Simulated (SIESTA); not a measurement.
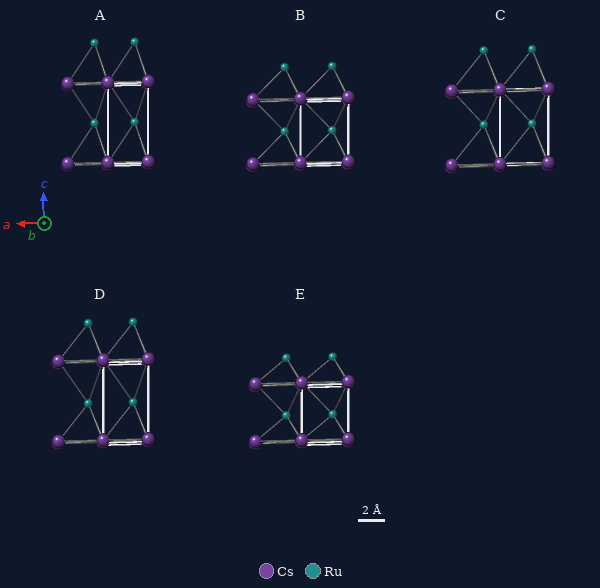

5 geometries from one relaxation of a crystal of CsRu (a generated structure, set up in P3m1), in shuffled order. Style: ball-and-stick. Shown: the cell of the calculation, repeated 2 × 1 × 2 with one cell outlined, from a free direction.

The run lets cell and atoms move.

Level of theory: SIESTA, Kohn-Sham DFT of a periodic cell, RPBE, PseudoDojo 0.4 standard, converted to PSML. (k-point mesh 5 × 5 × 4; occupations fermi-dirac; smearing width 0.05 eV; basis DZP; no spin polarisation)

Put them in the order of the run, from the start to the converged end.

Answer. E, B, C, D, A. They are steps 0, 2, 5, 8, 14, at +447 meV per atom, +281 meV per atom, +221 meV per atom, +106 meV per atom relative to the last. After 14 geometry steps the energy has fallen by 447 meV per atom. Largest force component: 0.81 eV/Å at the start, 0.00047 eV/Å at the end. Pressure: 3.43 GPa at the start and −0.01 GPa at the end. The largest moves relative to the cell, 0.17 Å, are those of Cs and Ru atoms. By element the largest moves are Cs 0.17 Å, Ru 0.17 Å. The drawn cell changes as follows: a = b 4.176 → 3.616 Å (−13.4 %), c 4.524 → 6.309 Å (+39.4 %); the volume changes by +4.6 %. Among the contacts that change: Cs–Ru 3.145 → 3.783 Å, Cs–Cs 4.176 → 3.616 Å, Cs–Ru 3.477 → 3.783 Å. Among the angles between lasting bonds that change: Cs–Ru–Cs 86.0° → 113.0°, Cs–Ru–Cs 83.2° → 57.1°, Cs–Ru–Cs 73.8° → 57.1°. The space group (tolerance 0.01 Å) goes from P3m1 (No. 156) to P-6m2 (No. 187). The run took 8.4 min on 1 thread of Arm Neoverse V1, with other jobs on the host, peak memory 0.37 GiB.
